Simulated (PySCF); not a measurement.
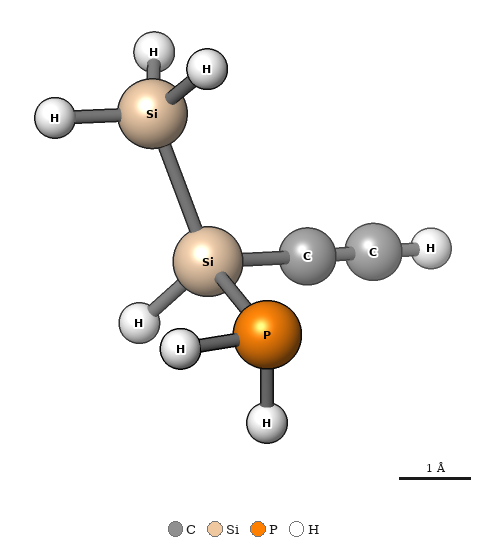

Fig. 1: The input geometry (ball-and-stick view, seen at a tilt).

**Run report: C₂H₇PSi₂, excited-state calculation**

C₂H₇PSi₂, computed with TDDFT PBE0/def2-SVPD, vertical, gas phase, core orbitals frozen in the response (PySCF 2.14.0).

The geometry comes from this level: GFN2-xTB.

## Input file
```
{"job": {"kind": "uv", "xc": "PBE0", "basis": "def2-SVPD", "nstates": 6, "ntriplets": 2}, "charge": 0, "multiplicity": 1}
C     -0.255320     2.929905    -0.004332
C     -0.058115     1.760004    -0.204172
Si     0.246444    -0.051691    -0.454462
Si    -1.542688    -1.357279     0.257003
P      2.089998    -0.479771     0.778157
H     -0.424775     3.955401     0.161912
H      0.567305    -0.160769    -1.893916
H     -2.808267    -0.701287    -0.069303
H     -1.523442    -1.608993     1.698669
H     -1.547860    -2.663033    -0.411029
H      2.971796     0.108707    -0.107148
H      2.286121    -1.731879     0.222595
```

The first line tells a small driver script what to run in PySCF; the rest is the geometry in Å.

Command:
```bash
OMP_NUM_THREADS=1 python <driver script> task.json out
```

## The program's output
```
coarse grid: 11384 points
cycle   1  E = -999.7240367329  dE =  1.728e-01  |g| = 3.312e-01  |ddm| = 6.759e+00
cycle   2  E = -999.7191451686  dE =  4.892e-03  |g| = 3.471e-01  |ddm| = 1.630e+00
cycle   3  E = -999.7546209746  dE = -3.548e-02  |g| = 7.319e-02  |ddm| = 5.948e-01
cycle   4  E = -999.7554575693  dE = -8.366e-04  |g| = 4.658e-02  |ddm| = 1.339e-01
cycle   5  E = -999.7560340885  dE = -5.765e-04  |g| = 6.670e-03  |ddm| = 6.272e-02
cycle   6  E = -999.7560506032  dE = -1.651e-05  |g| = 1.096e-03  |ddm| = 2.160e-02
cycle   7  E = -999.7560510824  dE = -4.791e-07  |g| = 2.020e-04  |ddm| = 3.512e-03
final grid: 95800 points
cycle   8  E = -999.8771490381  dE = -1.312e-05  |g| = 3.042e-03  |ddm| = 8.441e-02
cycle   9  E = -999.8771489198  dE =  1.183e-07  |g| = 3.104e-03  |ddm| = 1.211e-02
cycle  10  E = -999.8771521434  dE = -3.224e-06  |g| = 2.053e-04  |ddm| = 5.873e-03
cycle  11  E = -999.8771521474  dE = -4.001e-09  |g| = 1.864e-04  |ddm| = 6.182e-04
cycle  12  E = -999.8771521562  dE = -8.775e-09  |g| = 4.307e-05  |ddm| = 2.492e-04
cycle  13  E = -999.8771521567  dE = -5.675e-10  |g| = 8.142e-06  |ddm| = 9.568e-05
```

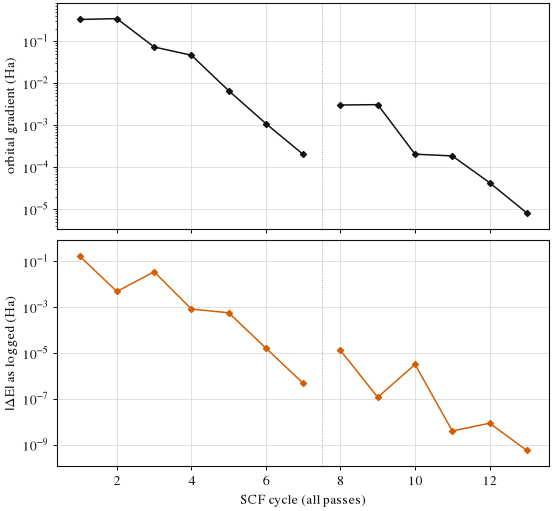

Fig. 2: Convergence of the self-consistent field: orbital gradient and size of the energy change against the SCF cycle. The dotted line marks the change from a coarse to the final integration grid. The first 7 cycles use a coarse grid, the final grid takes over at cycle 8, and the field converges after 13 cycles in all.

```
converged SCF energy = -999.8771521567

Static polarisability (au): isotropic 107.749, principal 86.642 115.371 121.233

Singlet excitations
state   eV       nm        f      main configurations
  1   5.7993    213.8   0.00716   H->L+1 0.54, H->L 0.12, H-1->L+1 0.10
  2   5.8794    210.9   0.07952   H->L 0.68, H->L+1 0.21
  3   6.0215    205.9   0.02411   H-1->L 0.45, H-2->L 0.10
  4   6.0895    203.6   0.00177   H->L+2 0.49, H-1->L+1 0.17, H-2->L 0.10
  5   6.2755    197.6   0.01973   H-1->L+1 0.35, H->L+2 0.15, H-2->L+1 0.13
  6   6.3158    196.3   0.00140   H-2->L 0.32, H->L+2 0.17, H-2->L+1 0.16

Triplet excitations (Tamm-Dancoff, eV): 4.8523 5.1796
```

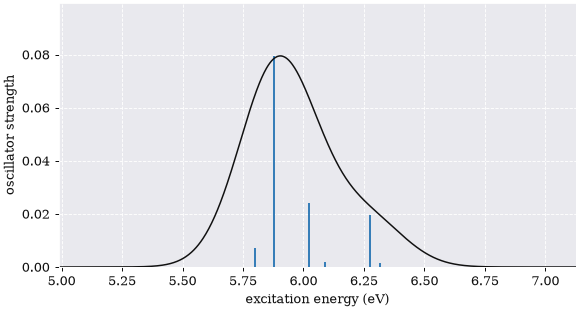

Fig. 3: Computed excitations as sticks (degenerate states added up, dark ones marked on the axis), with a Gaussian envelope of 0.35 eV full width at half maximum, scaled to the tallest. Of the 6 states the lowest lies at 5.80 eV (f = 0.007); the strongest line is at 5.88 eV, or 211 nm (f = 0.080).

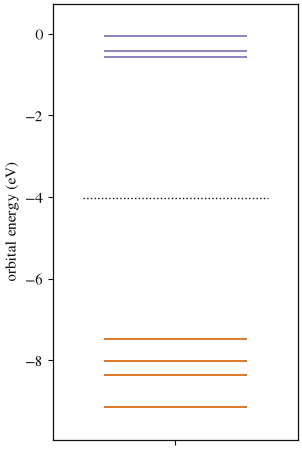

Fig. 4: Orbital energies near the frontier; the dotted line parts filled from empty levels, and levels within 0.02 eV of each other stand side by side. Highest filled −7.48 eV, lowest empty −0.56 eV, 6.92 eV apart.

## Results in brief

| quantity | value |
| --- | --- |
| outcome | converged |
| total energy | −999.877152 hartree |
| HOMO | −7.48 eV |
| LUMO | −0.56 eV |
| dipole moment | 0.54 D |
| mean polarisability | 107.75 a.u. |
| lowest singlet excitation | 5.80 eV |
| hardware | 1 CPU thread, shared host |
| wall time | 14 s |
| peak memory | 0.71 GiB |

Hardware used: one thread of Arm Neoverse V1. The machine was shared with other jobs.
